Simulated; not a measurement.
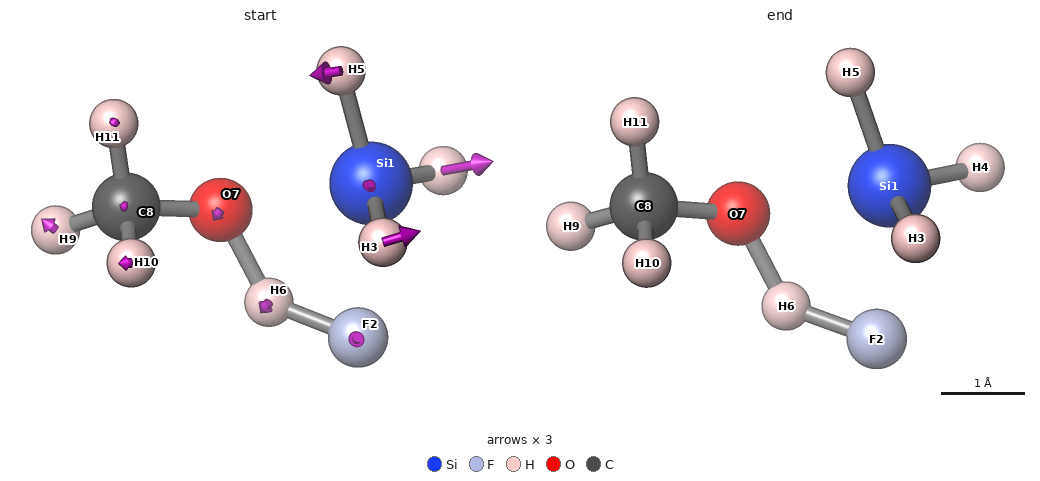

The structure of CH7FOSi before (left) and after (right) a constrained relaxation, at one scale. The purple arrows give the displacements, 3 times their true length.

Style: ball-and-stick. Shown at a tilt.

The reaction that was planned forms Si1–O7, F2–H6 and breaks Si1–F2, H6–O7 (atoms numbered from 1 in input order).

Level of theory: RKS PBE0-D4/def2-SVP. (held fixed: the distance between atoms 1 (Si) and 7 (O), the distance between atoms 2 (F) and 6 (H), the distance between atoms 1 (Si) and 2 (F), the distance between atoms 6 (H) and 7 (O), counting from 1; force threshold 0.08 eV/Å; at most 120 steps)

### Summarise the run.

The optimiser took 4 steps. The atom that moves furthest after the best rigid fit is H4 (0.25 Å). Largest moves by element: H 0.25 Å, F 0.07 Å, O 0.05 Å, Si 0.05 Å, C 0.03 Å. Some distances before and after: Si1–H3 1.454 → 1.490 Å, Si1–H5 1.478 → 1.509 Å, O7–C8 1.392 → 1.407 Å, C8–H10 1.094 → 1.106 Å. Among the angles between lasting bonds that change: H3–Si1–H4 132.5° → 118.6°, H6–O7–C8 116.5° → 118.7°.

Run time: the PBE0-D4/def2-SVP run behind this (11 atoms in its input) took 6.5 s of wall time on 4 threads (processor not recorded). The program was a development build.
